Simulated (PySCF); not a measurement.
# BSiH2O2F (SMILES FB1O[SiH2]O1), step by step

Wanted: a structure relaxation (PBE38-D3(0)/pc-0), then a single-point energy (DF-CCSD(T)/BFD-VDZ), then the excited states (ADC(2)/ANO-R1) of BSiH2O2F. The job is set up through a Python script.

The calculation is run with PySCF 2.14.0.

1 further run of the same task is left out (for a faulty analytic Hessian).

### 1 The molecule

The species is BSiH2O2F (7 atoms), meant as a singlet with charge 0. SMILES: `FB1O[SiH2]O1`. Geometry: a rough force-field guess. The run starts from this shape.

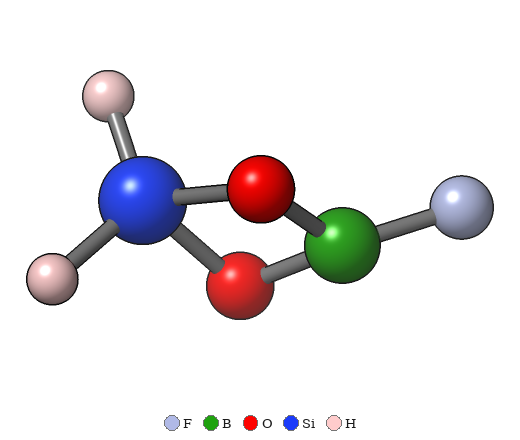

Viewed from a chosen angle; fluorine light blue, boron green, oxygen red, silicon blue, hydrogen pink.

### 2 A structure relaxation at PBE38-D3(0)/pc-0 (density fitting) (run 1)

input.py reads:

```python
from pyscf import gto, dft
from pyscf import df
from pyscf.geomopt.geometric_solver import kernel as optimise

mol = gto.M(
    atom='''
F    0.569900  -1.670900  -2.019000
B   -0.162800  -0.854000  -1.020200
O   -0.196200  -1.006600   0.467600
Si   0.021100   0.634700   0.766100
O   -0.293400   0.637500  -0.891100
H   -1.214800   1.154300   1.509100
H    1.337500   1.036900   1.141800
''',
    basis='pc-0',
    verbose=3,
    max_memory=1860,
    spin=0,
)

mf = dft.RKS(mol)
mf.xc = 'pbe38'
mf = mf.density_fit(auxbasis=df.aug_etb(mol, beta=2.0))
mf.disp = 'd3zero'
converged, mol_eq = optimise(mf, maxsteps=100)
print('converged:', converged)
print(mol_eq.tostring())

mf.reset(mol_eq)
mol = mol_eq
mf.kernel()
e_final = mf.e_tot
print(f'total energy: {e_final:.8f} hartree')
```

Command:

```sh
$ OMP_NUM_THREADS=1 python input.py
```

The log of the run:

```text
maxiter                   100
[... 62 lines left out ...]
> Will converge when all 5 criteria are reached:
[... 32 lines left out ...]
Step    0 : Gradient = 7.042e-02/9.740e-02 (rms/max) Energy = -564.5845235488
[... 62 lines left out ...]
converged SCF energy = -564.64534238522
[... 74 lines left out ...]
converged SCF energy = -564.581033330417
[... 14 lines left out ...]
Inverse iteration for Cartesians failed
[... 1 line left out ...]
Warning: OutOfPlane atoms are the same, ordering is different
[... 3 lines left out ...]
Warning: OutOfPlane atoms are the same, ordering is different
[... 55 lines left out ...]
converged SCF energy = -564.646789376843
[... 63 lines left out ...]
Converged! =D
[... 1 line left out ...]
converged: True
F           0.06475425       -1.66674109       -2.00790903
B           0.03520105       -0.81036426       -0.97468460
O           0.07433611       -1.11373666        0.40750881
Si         -0.01292027        0.61604057        0.74598938
O          -0.04133887        0.60259332       -1.01835056
H          -1.27336518        1.05448296        1.37639862
H           1.21305643        1.18853579        1.33575716
converged SCF energy = -564.646793149988
total energy: -564.64679315 hartree
```

It took 50 s on 1 thread of Arm Neoverse V1, shared host; peak memory 0.56 GiB.

Steps, from the record of the run:

```csv
step,energy from the first frame kept (eV),largest force (eV/Å)
0,0.0000,5.0085
1,-1.3090,1.5465
2,-1.5273,1.0425
3,-1.6550,0.7846
4,-1.6825,0.3769
5,-1.6912,0.1501
6,0.0950,3.1047
7,-1.6939,0.0838
8,-1.6943,0.0342
9,-1.6944,0.0095
10,-1.6944,0.0057
```

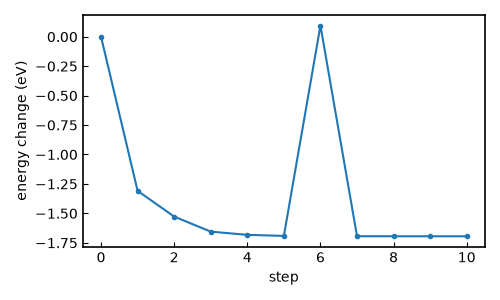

Energy along the run.

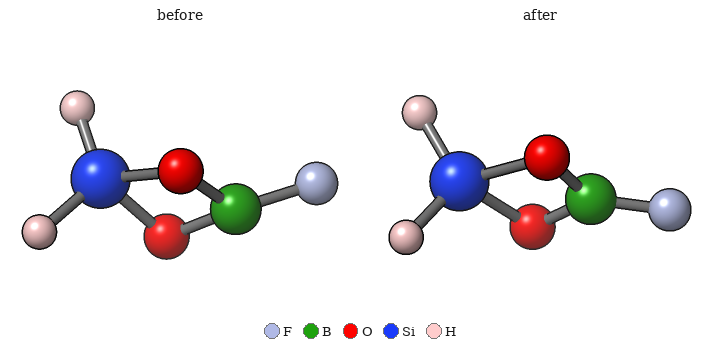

Before and after, at one scale.

After the run. Bond lengths: F1–B2 1.342 Å, B2–O3 1.416 Å, O3–Si4 1.765 Å, B2–O5 1.416 Å, Si4–O5 1.765 Å, Si4–H6 1.476 Å, Si4–H7 1.476 Å. Some angles: F1–B2–O3 127.9°, F1–B2–O5 127.9°, O3–B2–O5 104.2°, B2–O3–Si4 88.6°, O3–Si4–O5 78.6°, B2–O5–Si4 88.6°, O3–Si4–H6 114.5°, O3–Si4–H7 114.6°, O5–Si4–H6 114.6°, O5–Si4–H7 114.6°.

### 3 The energy at DF-CCSD(T)/BFD-VDZ (core potential) (run 3)

input.py reads:

```python
from pyscf import gto, scf, cc

mol = gto.M(
    atom=[
    ('F', (0.064754, -1.666741, -2.007909)),
    ('B', (0.035201, -0.810364, -0.974685)),
    ('O', (0.074336, -1.113737, 0.407509)),
    ('Si', (-0.012920, 0.616041, 0.745989)),
    ('O', (-0.041339, 0.602593, -1.018351)),
    ('H', (-1.273365, 1.054483, 1.376399)),
    ('H', (1.213056, 1.188536, 1.335757)),
],
    verbose=3,
    max_memory=1860,
    spin=0,
    ecp={'F': 'bfd', 'B': 'bfd', 'O': 'bfd', 'Si': 'bfd', 'H': 'bfd'},
    basis='bfd-vdz',
)

hf = scf.RHF(mol)
hf.kernel()

mycc = cc.CCSD(hf).density_fit()
mycc.kernel()
e_t = mycc.ccsd_t()
e_tot = mycc.e_tot + e_t
print('E(%s) = %.9f' % ('DF-CCSD(T)', e_tot))
dip = hf.dip_moment()
pop, q = hf.mulliken_pop()
```

Command:

```sh
$ OMP_NUM_THREADS=1 python input.py
```

The log of the run:

```text
converged SCF energy = -63.4133948899727

WARN: Even tempered Gaussians are generated as DF auxbasis for  F Si O B H

WARN: Even tempered Gaussians are generated as DF auxbasis for  F Si O B H

[... 3 lines left out ...]
Dipole moment(X, Y, Z, Debye): -0.08348,  2.45296,  2.95841
[... 83 lines left out ...]
charge of    6H =     -0.10160
```

It took 60 s on 1 thread of Arm Neoverse V1, shared host; peak memory 0.39 GiB.

### 4 The vertical excitations at ADC(2)/ANO-R1 (sfX2C, root kind ee) (run 4)

input.xyz reads:

```xyz
7

F      0.064754    -1.666741    -2.007909
B      0.035201    -0.810364    -0.974685
O      0.074336    -1.113737     0.407509
Si    -0.012920     0.616041     0.745989
O     -0.041339     0.602593    -1.018351
H     -1.273365     1.054483     1.376399
H      1.213056     1.188536     1.335757
```

run.py reads:

```python
from pyscf import gto, scf, adc

molecule = gto.Mole()
molecule.atom = 'input.xyz'
molecule.basis = 'ano-r1'
molecule.max_memory = 1860
molecule.verbose = 3
molecule.build()

myscf = scf.RHF(molecule)
myscf = myscf.x2c()
myscf.kernel()

myadc = adc.ADC(myscf, frozen=9)
myadc.method = 'adc(2)'

myadc.method_type = 'ee'
e, vec, osc, x = myadc.kernel(nroots=5)

roots = e * 27.211386
print('root  energy (eV)  strength')
for i, (w, f) in enumerate(zip(roots, osc), 1):
    print('%3d %10.4f %10.5f' % (i, w, f))
```

Command:

```sh
$ OMP_NUM_THREADS=1 python run.py
```

The log of the run:

```text
converged SCF energy = -565.053282800793
MP2 correlation energy of reference state (a.u.) = -0.73829426

WARN: Davidson iterations for 1 root(s) did not converge!!!

root  energy (eV)  strength
  1     6.9294    0.00523
  2     7.0339    0.01245
  3     7.9968    0.00000
  4     8.4086    0.06370
  5     8.4455    0.00001
```

Wall time 49 s (1 thread of Arm Neoverse V1, shared host); peak memory 0.89 GiB.

The run stopped without converging.

### 5 Outcome

| quantity | value |
| --- | --- |
| run 1, PBE38-D3(0)/pc-0: total energy at the end | -564.64679 Eh |
| run 1, PBE38-D3(0)/pc-0: dipole moment | 4.25 D |
| run 1, PBE38-D3(0)/pc-0: HOMO energy | -9.94 eV |
| run 1, PBE38-D3(0)/pc-0: LUMO energy | -0.10 eV |
| run 1, PBE38-D3(0)/pc-0: HOMO–LUMO gap | 9.84 eV |
| run 1, PBE38-D3(0)/pc-0: dispersion energy | -4.42 kJ/mol |
| run 3, DF-CCSD(T)/BFD-VDZ: total energy | -64.17419 Eh |
| run 3, DF-CCSD(T)/BFD-VDZ: dipole moment (Hartree–Fock density) | 3.84 D |
| run 3, DF-CCSD(T)/BFD-VDZ: HOMO energy (Hartree–Fock orbitals) | -13.46 eV |
| run 3, DF-CCSD(T)/BFD-VDZ: LUMO energy (Hartree–Fock orbitals) | 2.35 eV |
| run 3, DF-CCSD(T)/BFD-VDZ: HOMO–LUMO gap (Hartree–Fock orbitals) | 15.81 eV |
| run 3, DF-CCSD(T)/BFD-VDZ: correlation energy | -760.8 mEh |
| run 3, DF-CCSD(T)/BFD-VDZ: (T) correction | -18.59 mEh |
| run 3, DF-CCSD(T)/BFD-VDZ: T1 diagnostic | 0.015 |
| run 4, ADC(2)/ANO-R1 | no result (not converged) |

What this shows: The optimisation (run 1, PBE38-D3(0)/pc-0) took 10 steps and changed the energy by -1.694 eV. The triples (run 3, DF-CCSD(T)/BFD-VDZ) make up 2.4 % of the correlation energy. 1 of the 3 runs did not end normally.
